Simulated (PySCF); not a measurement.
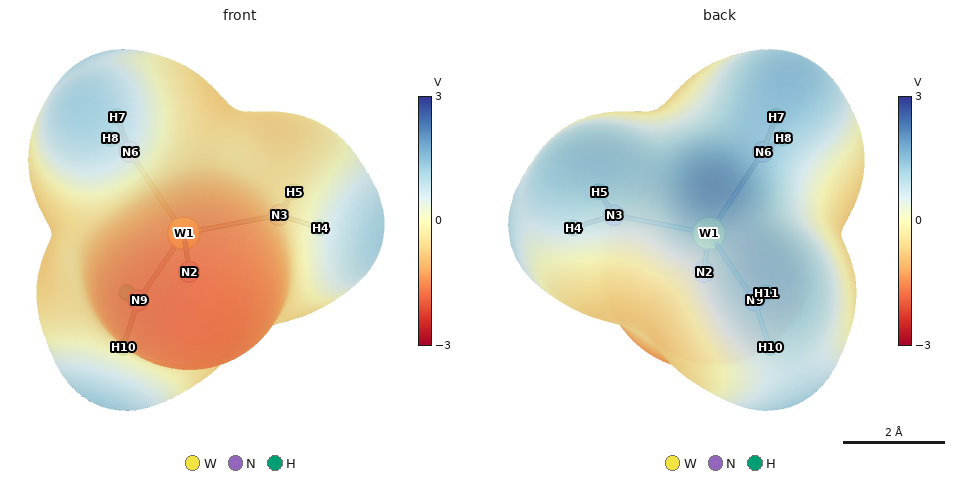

Figure 1: H₆N₄W (WN(NH2)3). The molecular electrostatic potential painted on the density surface at 0.001 e/bohr³, seen from the front and from behind; the colour scale runs from red (negative) to blue (positive).

Geometry: BP86-D3(BJ)/def2-SVP; core potentials replace the inner electrons of W.

These are results of DFT single point, gas phase, functional B3LYP in PySCF 2.14.0, density-fitted response routines, not measurements.

Input

```
{"job": {"kind": "sp", "xc": "B3LYP", "basis": "ma-def2-SVP", "d3": "d3bj", "grid": 2}, "charge": 0, "multiplicity": 1}
W      0.011011    -0.030079     0.307515
N      0.063042    -0.199269     1.986283
N      1.912977    -0.001604    -0.217496
H      2.709023    -0.081713     0.422076
H      2.246731     0.092346    -1.184100
N     -0.941097     1.676246     0.028496
H     -1.142791     2.081965    -0.893133
H     -1.305207     2.285873     0.766575
N     -0.983906    -1.623606    -0.296540
H     -1.359802    -2.360010     0.308255
H     -1.199464    -1.832318    -1.278774
```

Run with:

```sh
OMP_NUM_THREADS=1 python redox_run.py task.json out
```

**Which sites attract a positive test charge, and which a negative one?**

A positive charge is drawn to the negative regions and a negative charge to the positive ones. The most negative region (about −1.8 V) lies over N2, the most positive (about +2.0 V) over W1. N2 is a likely acceptor of a hydrogen bond.

**How polar is the molecule by this calculation?**

Its dipole moment is 4.48 D.

The PySCF run behind this (11 atoms in its input) took 10 s of wall time on one thread of Arm Neoverse V1, with a peak memory of 0.55 GiB. The host was shared with other jobs.
